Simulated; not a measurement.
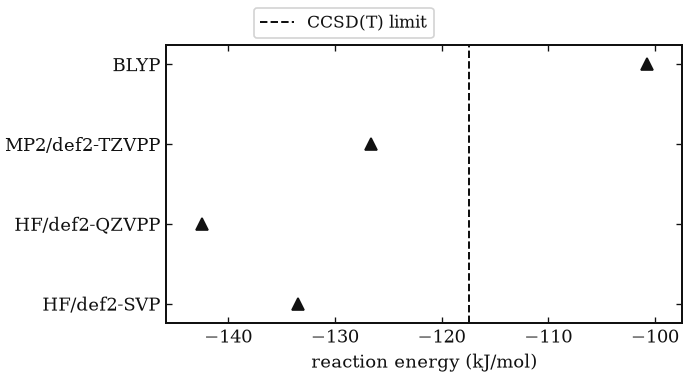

Electronic reaction energy of Si₂H₅OF (O[SiH](F)[SiH3]) + InH₃SO₂ ([OH][In]([OH])[SH]) → InSiH₅SO₂ ([OH][In]([SH])[O][SiH3]) + SiH₃OF (O[SiH2]F) (SMILES in brackets) at several levels (functionals in def2-TZVPP unless a basis is named), isolated molecules at PBE0-D4 triple-zeta geometries, minima by their frequencies, no zero-point or thermal terms. The line is frozen-core CCSD(T) at the basis limit (MP2 extrapolated from triple and quadruple zeta, plus CCSD(T) less MP2 in a smaller set). The distance of MP2/def2-TZVPP and HF/def2-SVP to the limit includes basis error. Core potentials past Kr.

Question: Which level comes closest to the line (CCSD(T) limit), and which misses most?

Answer: Closest MP2/def2-TZVPP (−126.6 kJ/mol), against −117.4 kJ/mol; farthest HF/def2-QZVPP (−142.5 kJ/mol).

Question: Give the values.

Answer:
```
         level  kJ/mol  less CCSD(T) limit
          BLYP  −100.8                16.7
MP2/def2-TZVPP  −126.6                −9.1
 HF/def2-QZVPP  −142.5               −25.0
   HF/def2-SVP  −133.5               −16.0
 CCSD(T) limit  −117.4                 0.0
```

Caveats: outer-core shells are correlated without core-valence functions, which makes the correlated values less sure; spin-orbit coupling is left out, and with In it can shift these values; one conformer of each flexible molecule.
